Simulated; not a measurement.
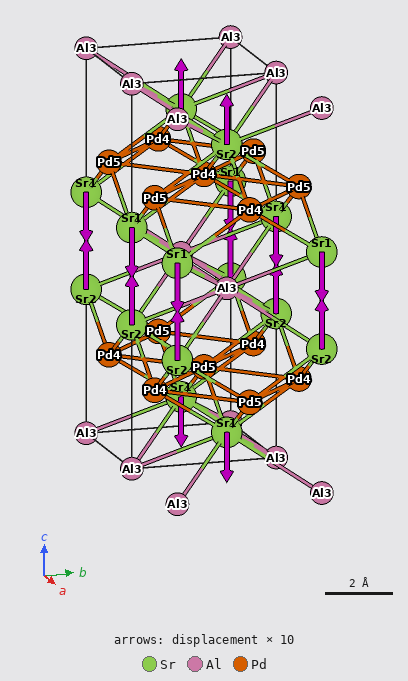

A relaxation of crystalline Sr2AlPd2 (built on the ThCr2Si2 type) (coarse preliminary run). The starting structure is drawn; purple arrows show the displacements (the part carried along by the change of the cell is left out), 10 times their true length.

Style: ball-and-stick. Shown: the conventional cell (2 times the calculation's cell), repeated 2 × 1 × 1 with one cell outlined, slightly off an axis. Lengths and directions refer to the drawn axes.

Case: ThCr2Si2 type (I4/mmm, No. 139).

Computed with DFT PBEsol, scalar-relativistic, plane waves, PAW. Settings: plane-wave cutoff 420 eV; k-point mesh 6 × 6 × 6; occupations gaussian; smearing width 0.1 eV; no spin polarisation; cell and atoms relaxed; force threshold 0.04 eV/Å; at most 70 steps.

Question: What happened in the run?

Answer: The largest moves relative to the cell, 0.16 Å, are those of Sr1 and Sr2. Sr1 goes along −c. Al and Pd stay in place. The volume changes by +5.9 %, with a = b 4.524 → 3.776 Å (−16.5 %), c 11.870 → 18.048 Å (+52.0 %). Some distances before and after: Sr1–Sr2 2.991 → 4.234 Å, Pd4–Pd5 3.199 → 2.670 Å, Sr1–Pd4 2.699 → 3.050 Å, Sr1–Al3 3.531 → 3.408 Å. Near contacts open, among them: Sr1–Sr2 (2.99 → 4.23 Å). The space group stays I4/mmm (No. 139). After 14 accepted moves (19 points after the start) the energy has fallen by 474 meV per atom. The largest force component goes from 0.99 to 0.006 eV/Å. The pressure goes from 5.88 to 0.15 GPa. The line search rejected the trial steps at points 7, 15 of the run, counted from 0. At 3 points the geometry stayed and the basis and grid were re-selected for the new cell (energy shift of 47.0 meV per atom at most each time).

Time and hardware: the PBEsol cell relaxation behind this (5 atoms in its input) took 2.7 min of wall time on one thread of Arm Neoverse V1, with a peak memory of 0.43 GiB. The command was `dft run input.yaml --threads 1 --pin off --max-ram 2560MiB --backend cpu --events-out ev --progress --plain --runs-dir out`. The host was shared with other jobs. The program was a development build.
